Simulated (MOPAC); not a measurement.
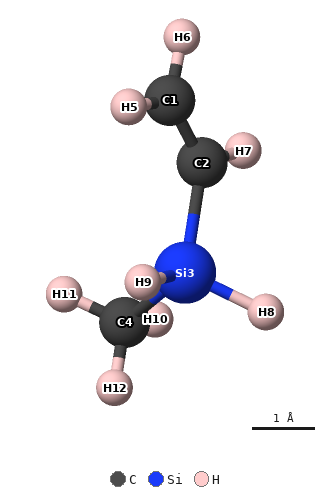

Figure 1. The input geometry (ball-and-stick view, seen at an oblique angle; atoms are numbered from 1 in the order of the input).

# Geometry relaxation of C$_{3}$H$_{8}$Si (part 1 of 3)

System: C$_{3}$H$_{8}$Si, multiplicity 3, SMILES C=C[SiH2]C.
Method: PM6-DH2X, unrestricted, dispersion DH2X (MOPAC 23.2.5).

The geometry was optimised with PM6-DH2X.

**The input (calc.mop)**
```
GNORM=0.01 CYCLES=200 UHF TRIPLET EF PM6-DH2X AUX(PRECISION=6) T=10M THREADS=1
C3H8Si

C      0.000000 1     0.000000 1     0.000000 1
C      1.330943 1     0.000000 1     0.000000 1
Si     2.415972 1     1.509135 1     0.000000 1
C      3.328078 1     1.686681 1     1.610610 1
H     -0.613545 1     0.894248 1     0.010017 1
H     -0.594257 1    -0.907602 1    -0.009074 1
H      1.876419 1    -0.957191 1    -0.006747 1
H      3.382594 1     1.363771 1    -1.105042 1
H      1.607884 1     2.716166 1    -0.252399 1
H      3.981055 1     0.826482 1     1.822309 1
H      2.639570 1     1.782136 1     2.464780 1
H      3.967284 1     2.585083 1     1.607743 1
```

Machine: 1 thread of Arm Neoverse N1, 98 GiB of memory available, shared host.

Run as:
```bash
mopac calc.mop
```

**Output**
```
MOPAC v23.2.5
PM6-DH2X CALCULATION RESULTS

 *  PM6-DH2X   - CORRECT DISPERSION, HALOGEN AND HYDROGEN BOND TERMS USING PM6-DH2X
 *  TRIPLET    - SPIN STATE DEFINED AS A TRIPLET
 *  UHF        - UNRESTRICTED HARTREE-FOCK CALCULATION
 *  EF         - USE EF ROUTINE FOR MINIMUM SEARCH
 *  THREADS=1  - MULTI-THREADING NOT USED
 *  CYCLES=    - DO A MAXIMUM OF 200 STEPS
 *  GNORM      - EXIT WHEN GRADIENT NORM DROPS BELOW 0.010
 *  AUX        - OUTPUT AUXILIARY INFORMATION
GNORM=0.01 CYCLES=200 UHF TRIPLET EF PM6-DH2X AUX(PRECISION=6) T=10M THREADS=1
 C3H8Si

   ATOM   CHEMICAL          X               Y               Z
  NUMBER   SYMBOL      (ANGSTROMS)     (ANGSTROMS)     (ANGSTROMS)

     1       C          0.00000000  *   0.00000000  *   0.00000000  *
     2       C          1.33094300  *   0.00000000  *   0.00000000  *
     3      Si          2.41597200  *   1.50913500  *   0.00000000  *
     4       C          3.32807800  *   1.68668100  *   1.61061000  *
     5       H         -0.61354500  *   0.89424800  *   0.01001700  *
     6       H         -0.59425700  *  -0.90760200  *  -0.00907400  *
     7       H          1.87641900  *  -0.95719100  *  -0.00674700  *
     8       H          3.38259400  *   1.36377100  *  -1.10504200  *
     9       H          1.60788400  *   2.71616600  *  -0.25239900  *
    10       H          3.98105500  *   0.82648200  *   1.82230900  *
    11       H          2.63957000  *   1.78213600  *   2.46478000  *
    12       H          3.96728400  *   2.58508300  *   1.60774300  *

          CARTESIAN COORDINATES

    NO.       ATOM           X           Y           Z

     1         C          0.0000      0.0000      0.0000
     2         C          1.3309      0.0000      0.0000
     3        Si          2.4160      1.5091      0.0000
     4         C          3.3281      1.6867      1.6106
     5         H         -0.6135      0.8942      0.0100
     6         H         -0.5943     -0.9076     -0.0091
     7         H          1.8764     -0.9572     -0.0067
     8         H          3.3826      1.3638     -1.1050
     9         H          1.6079      2.7162     -0.2524
    10         H          3.9811      0.8265      1.8223
    11         H          2.6396      1.7821      2.4648
    12         H          3.9673      2.5851      1.6077

           Empirical Formula: C3 H8 Si  =    12 atoms

      MOLECULAR POINT GROUP   :   C1

 TRIPLET STATE CALCULATION

          UHF CALCULATION, NO. OF ALPHA ELECTRONS =   13
                           NO. OF BETA  ELECTRONS =   11

          Geometry optimization using EF

          *********************************************
          *                                           *
          *                 WARNING                   *
          *                                           *
          *********************************************

          Dispersion parameters missing for Silicon

          *********************************************
          *                                           *
          *              END OF WARNING               *
          *                                           *
          *********************************************

          DIAGONAL MATRIX USED AS START HESSIAN
```

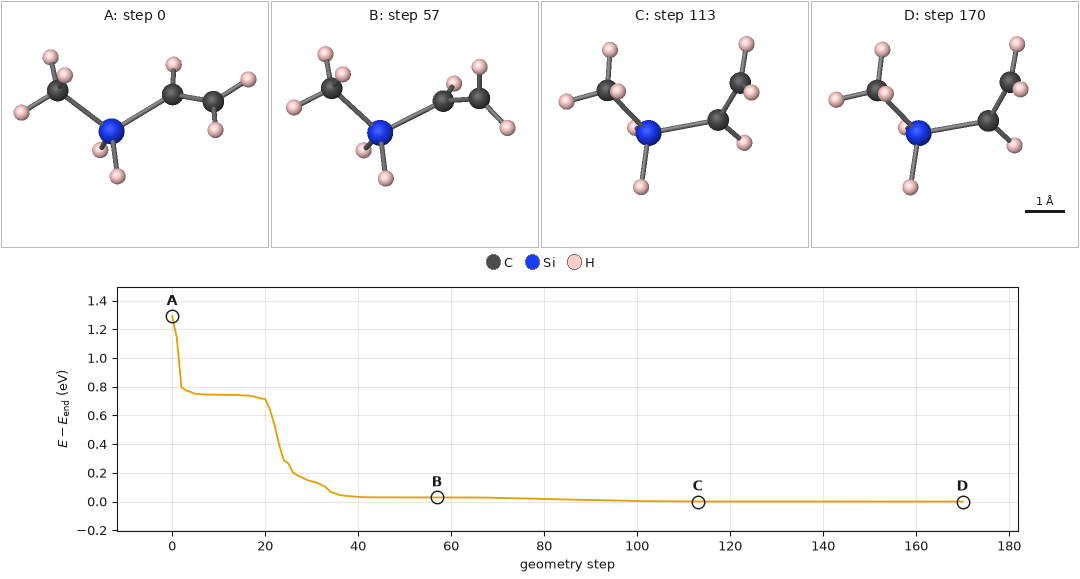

Figure 2. Frames of the relaxation (ball-and-stick view, seen on its broad side) above the curves, on which the letters mark them (steps are counted from 0).

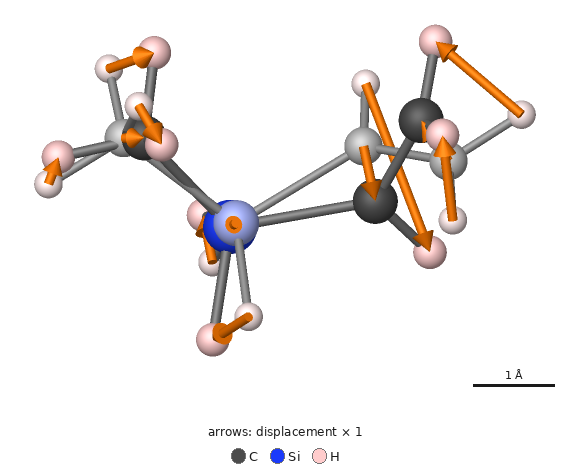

Figure 3. Start (faint) and end (solid) with the displacements as orange arrows, at true length (ball-and-stick view, seen on its broad side). The two geometries are laid on each other by the best rigid fit. The atom that moves furthest after the best rigid fit is H7 (2.26 Å). By element the largest moves are H 2.26 Å, C 0.70 Å, Si 0.25 Å. Among the contacts that change: C1–C2 1.331 → 1.412 Å, C2–Si3 1.859 → 1.847 Å, C1–H5 1.085 → 1.073 Å, C2–H7 1.102 → 1.096 Å. Among the angles that change: H5–C1–H6 112.3° → 117.2°, C2–Si3–H9 110.2° → 106.7°, C2–Si3–C4 111.3° → 114.7°. After 170 geometry steps the energy has fallen by 1.292 eV. The largest force component goes from 8.4 to 0.00057 eV/Å. (Atoms are counted from 1 in the order of the input.)

```
 CYCLE:     1 TIME:   0.016 TIME LEFT: 10.00M  GRAD.:   272.340 HEAT:  56.11153
 CYCLE:     2 TIME:   0.008 TIME LEFT: 10.00M  GRAD.:   160.489 HEAT:  52.69670
 CYCLE:     3 TIME:   0.004 TIME LEFT: 10.00M  GRAD.:    56.504 HEAT:  44.71700
 CYCLE:     4 TIME:   0.004 TIME LEFT: 10.00M  GRAD.:    44.098 HEAT:  44.18445
 CYCLE:     5 TIME:   0.004 TIME LEFT: 10.00M  GRAD.:    32.459 HEAT:  43.94876
 CYCLE:     6 TIME:   0.008 TIME LEFT: 10.00M  GRAD.:    15.733 HEAT:  43.60533
 CYCLE:     7 TIME:   0.004 TIME LEFT: 10.00M  GRAD.:    15.379 HEAT:  43.59724
 CYCLE:     8 TIME:   0.004 TIME LEFT: 10.00M  GRAD.:     5.260 HEAT:  43.51451
 CYCLE:     9 TIME:   0.004 TIME LEFT: 10.00M  GRAD.:     3.551 HEAT:  43.50456
 CYCLE:    10 TIME:   0.004 TIME LEFT: 10.00M  GRAD.:     2.671 HEAT:  43.49539
[... 151 lines of further cycles ...]
 CYCLE:   162 TIME:   0.004 TIME LEFT:  9.99M  GRAD.:     0.150 HEAT:  26.32681
 CYCLE:   163 TIME:   0.004 TIME LEFT:  9.99M  GRAD.:     0.183 HEAT:  26.32693
 CYCLE:   164 TIME:   0.004 TIME LEFT:  9.99M  GRAD.:     0.093 HEAT:  26.32686
 CYCLE:   165 TIME:   0.008 TIME LEFT:  9.99M  GRAD.:     2.001 HEAT:  26.32929
 CYCLE:   166 TIME:   0.004 TIME LEFT:  9.99M  GRAD.:     0.406 HEAT:  26.32713
 CYCLE:   167 TIME:   0.004 TIME LEFT:  9.99M  GRAD.:     0.362 HEAT:  26.32711
 CYCLE:   168 TIME:   0.004 TIME LEFT:  9.99M  GRAD.:     0.100 HEAT:  26.32680
 CYCLE:   169 TIME:   0.004 TIME LEFT:  9.99M  GRAD.:     0.043 HEAT:  26.32678
 CYCLE:   170 TIME:   0.004 TIME LEFT:  9.99M  GRAD.:     0.107 HEAT:  26.32694
 CYCLE:   171 TIME:   0.004 TIME LEFT:  9.99M  GRAD.:     0.032 HEAT:  26.32680

 HEAT OF FORMATION IS ESSENTIALLY STATIONARY

 -------------------------------------------------------------------------------
 GNORM=0.01 CYCLES=200 UHF TRIPLET EF PM6-DH2X AUX(PRECISION=6) T=10M THREADS=1
 C3H8Si

     GEOMETRY OPTIMISED USING EIGENVECTOR FOLLOWING (EF).
     SCF FIELD WAS ACHIEVED

                              PM6-DH2X CALCULATION

          FINAL HEAT OF FORMATION =         26.32680 KCAL/MOL =     110.15135 KJ/MOL

          COSMO AREA              =        126.65 SQUARE ANGSTROMS
          COSMO VOLUME            =        117.62 CUBIC ANGSTROMS

          GRADIENT NORM           =          0.03183          =       0.00919 PER ATOM
          IONIZATION POTENTIAL    =          8.793483 EV
          ALPHA SOMO LUMO (EV)    =         -8.793  0.825
          BETA  SOMO LUMO (EV)    =        -10.834 -0.043
          NO. OF ALPHA ELECTRONS  =         13
          NO. OF BETA  ELECTRONS  =         11
          MOLECULAR WEIGHT        =         72.1817         POINT GROUP:  Cs

          MOLECULAR DIMENSIONS (Angstroms)

            Atom       Atom       Distance
            H    12    H     7     4.96254
            H     6    H     9     4.34749
            H     5    H     8     3.68602

          SCF CALCULATIONS        =        190

          WALL-CLOCK TIME         =      0.887 SECONDS
          COMPUTATION TIME        =      0.884 SECONDS

   ATOM   CHEMICAL          X               Y               Z
  NUMBER   SYMBOL      (ANGSTROMS)     (ANGSTROMS)     (ANGSTROMS)

     1       C          0.29948976  *  -0.19608171  *   0.46980909  *
     2       C          1.17723471  *   0.34586414  *  -0.49492948  *
     3      Si          2.64338978  *   1.40090715  *  -0.11153190  *
     4       C          2.89757146  *   1.74703356  *   1.69355771  *
     5       H         -0.57039425  *   0.33947965  *   0.79848483  *
     6       H          0.47970049  *  -1.15671175  *   0.91291386  *
     7       H          0.97114766  *   0.12034152  *  -1.54711040  *
     8       H          3.82013741  *   0.70753610  *  -0.66793773  *
     9       H          2.46158127  *   2.66370591  *  -0.85131614  *
    10       H          3.04781312  *   0.82403425  *   2.27555060  *
    11       H          2.03636827  *   2.26779384  *   2.14119038  *
    12       H          3.78305868  *   2.38282007  *   1.85893783  *

                             CARTESIAN COORDINATES

   1    C        0.299489762    -0.196081706     0.469809087
   2    C        1.177234710     0.345864142    -0.494929484
   3   Si        2.643389779     1.400907155    -0.111531903
   4    C        2.897571456     1.747033556     1.693557706
   5    H       -0.570394254     0.339479651     0.798484834
   6    H        0.479700494    -1.156711755     0.912913862
   7    H        0.971147660     0.120341517    -1.547110404
   8    H        3.820137406     0.707536102    -0.667937732
   9    H        2.461581271     2.663705910    -0.851316145
  10    H        3.047813115     0.824034249     2.275550603
  11    H        2.036368272     2.267793842     2.141190384
  12    H        3.783058679     2.382820070     1.858937833

           Empirical Formula: C3 H8 Si  =    12 atoms

      MOLECULAR POINT GROUP   :   Cs

          ALPHA EIGENVALUES
 -26.01147 -24.67617 -20.49602 -16.77057 -14.86861 -14.39388 -13.74436 -13.63145
 -11.96961 -11.17713 -10.86183  -9.13116  -8.79348   0.82511   0.97621   1.82110
   2.02923   2.06018   2.92504   4.42669   4.80271   4.91338   5.35058   5.95312
   5.96478   6.13106   6.20528   6.43723   7.13022

           BETA EIGENVALUES
 -25.60042 -24.63354 -20.00825 -16.57850 -14.15958 -13.90874 -13.69021 -13.46779
 -11.14179 -11.00135 -10.83416  -0.04254   0.79060   0.95722   1.06816   1.91355
   2.06938   2.68336   3.14902   4.58115   4.87319   4.94494   5.93856   5.96466
   6.01996   6.49012   6.57259   6.79777   7.13139

              NET ATOMIC CHARGES AND DIPOLE CONTRIBUTIONS

  ATOM NO.   TYPE          CHARGE      No. of ELECS.   s-Pop       p-Pop       d-Pop
    1          C          -0.332947        4.3329     1.12809     3.20486
    2          C          -0.343044        4.3430     1.15259     3.19046
    3         Si           0.343322        3.6567     1.16815     1.80864     0.67989
    4          C          -0.767924        4.7679     1.07951     3.68842
    5          H           0.156782        0.8432     0.84322
    6          H           0.156806        0.8432     0.84319
    7          H           0.173132        0.8269     0.82687
    8          H           0.016444        0.9836     0.98356
    9          H           0.016359        0.9836     0.98364
   10          H           0.193640        0.8064     0.80636
   11          H           0.193633        0.8064     0.80637
   12          H           0.193797        0.8062     0.80620
 DIPOLE           X         Y         Z       TOTAL
 POINT-CHG.     0.737     0.453    -0.645     1.080
 HYBRID        -0.759    -0.414     1.219     1.494
 SUM           -0.022     0.039     0.574     0.575

          ATOMIC ORBITAL ELECTRON POPULATIONS

     Atom    s        px        py        pz      x^2-y^2     xz        z^2       yz        xy
    1  C   1.12809   1.05847   1.08983   1.05655
    2  C   1.15259   1.08123   1.03942   1.06981
    3 Si   1.16815   0.60252   0.66418   0.54194   0.12645   0.10519   0.14021   0.16278   0.14526
    4  C   1.07951   1.18929   1.19403   1.30509
    5  H   0.84322
    6  H   0.84319
    7  H   0.82687
    8  H   0.98356
    9  H   0.98364
   10  H   0.80636
   11  H   0.80637
   12  H   0.80620

                    (SZ)    =    1.000000
                    (S**2)  =    2.002041

          ATOMIC ORBITAL SPIN POPULATIONS

    Atom   Total    s     px     py     pz   x^2-y^2  xz     z^2    yz     xy
         Atomic
    1  C  0.9723  0.014  0.283  0.196  0.480
    2  C  0.9480  0.015  0.309  0.602  0.021
    3 Si  0.0425 -0.001 -0.004 -0.006 -0.001  0.047  0.000  0.001 -0.000  0.007
    4  C -0.0019 -0.000 -0.000 -0.000 -0.001
    5  H  0.0012  0.001
    6  H  0.0012  0.001
    7  H  0.0134  0.013
    8  H  0.0120  0.012
    9  H  0.0117  0.012
   10  H  0.0000  0.000
   11  H  0.0000  0.000
   12  H -0.0002 -0.000

 *                    *
 * JOB ENDED NORMALLY *
 *                    *

 TOTAL JOB TIME:             0.89 SECONDS

 == MOPAC DONE ==
```

**Trajectory as extended XYZ (Å, eV, eV/Å), 40 of the 171 frames kept, from step=0 to step=170**
```
12
Properties=species:S:1:pos:R:3:forces:R:3 step=0 energy=2.43323
C     0.0000    0.0000    0.0000   -8.3976  -0.1232   0.0025
C     1.3309    0.0000    0.0000    8.2994   0.1189  -0.0064
Si    2.4160    1.5091    0.0000    0.1216   0.1276   0.0276
C     3.3281    1.6867    1.6106   -0.0226  -0.0462  -0.0015
H    -0.6135    0.8942    0.0100    0.0180  -0.0199  -0.0113
H    -0.5943   -0.9076   -0.0091    0.0168   0.0217   0.0122
H     1.8764   -0.9572   -0.0067   -0.0149  -0.0419  -0.0075
H     3.3826    1.3638   -1.1050   -0.0188  -0.0393  -0.0202
H     1.6079    2.7162   -0.2524   -0.0029  -0.0064  -0.0037
H     3.9811    0.8265    1.8223    0.0055   0.0024   0.0081
H     2.6396    1.7821    2.4648    0.0002   0.0039   0.0073
H     3.9673    2.5851    1.6077   -0.0047   0.0023  -0.0068
12
Properties=species:S:1:pos:R:3:forces:R:3 step=4 energy=1.90580
C    -0.0752   -0.0038    0.0053   -0.3013  -0.1230  -0.0043
C     1.3946   -0.0113   -0.0002    0.3990   0.3318  -0.0748
Si    2.4300    1.5243   -0.0178    0.0438  -0.1377   0.7229
C     3.3285    1.6853    1.6326   -0.0305   0.1628  -0.8945
H    -0.6276    0.9093    0.0124   -0.0712   0.0163   0.0085
H    -0.6091   -0.9292   -0.0042   -0.0758   0.0126   0.0048
H     1.8769   -0.9812   -0.0073    0.0180  -0.1466   0.0182
H     3.3825    1.3683   -1.1143    0.1655   0.0237  -0.1737
H     1.6036    2.7192   -0.2531   -0.0101   0.0179  -0.0390
H     3.9785    0.8263    1.8194    0.0731  -0.1047   0.0940
H     2.6386    1.7805    2.4654   -0.1717   0.0113   0.2648
H     3.9681    2.5868    1.6138   -0.0388  -0.0643   0.0731
12
Properties=species:S:1:pos:R:3:forces:R:3 step=9 energy=1.88614
C    -0.0813   -0.0073    0.0025    0.0519  -0.0049  -0.0043
C     1.3991   -0.0051   -0.0032   -0.0532  -0.0017  -0.0033
Si    2.4330    1.5217   -0.0042    0.0323  -0.0057   0.0180
C     3.3293    1.6890    1.6143    0.0210   0.0208   0.0026
H    -0.6341    0.9071    0.0109   -0.0415  -0.0161  -0.0023
H    -0.6164   -0.9302   -0.0016   -0.0346  -0.0127   0.0040
H     1.8738   -0.9855   -0.0068   -0.0165  -0.0042  -0.0033
H     3.3866    1.3725   -1.1183    0.0312   0.0231  -0.0098
H     1.6049    2.7145   -0.2542   -0.0020  -0.0013  -0.0011
H     3.9783    0.8256    1.8261    0.0091   0.0041   0.0031
H     2.6362    1.7807    2.4656   -0.0056  -0.0005  -0.0086
H     3.9688    2.5872    1.6216    0.0080  -0.0009   0.0050
```
